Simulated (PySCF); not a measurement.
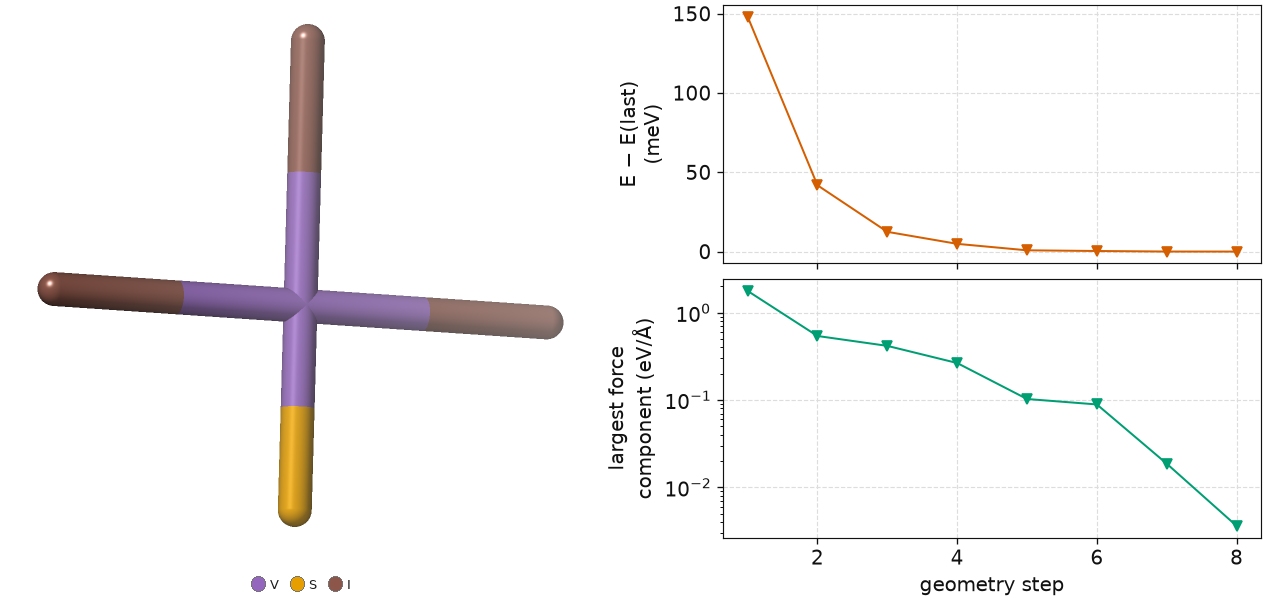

Beside the plot: the molecule at the start.

History of a geometry optimisation. The start has point group C2v, which is kept. A held symmetry can leave a saddle point.

VSI3 molecule; RKS-based PBE0, V def2-SVP, S def2-SVP, I def2-SVP with ECP28; non-relativistic Hamiltonian with scalar-relativistic core potentials; density fitting in PySCF 2.14.0.

How did the optimisation end?

The optimisation met its thresholds at geometry 8, counting the start as the first. The energy fell by about 150 meV from the first step to the last. The largest force component goes from about 1.8 eV/Å at the start to 4 × 10⁻³ eV/Å at the end.

By which step was nine tenths of the energy gained?

By step 3 of 8.

The PySCF run behind this (5 atoms in its input) took 73 s on 8 threads (processor not recorded).
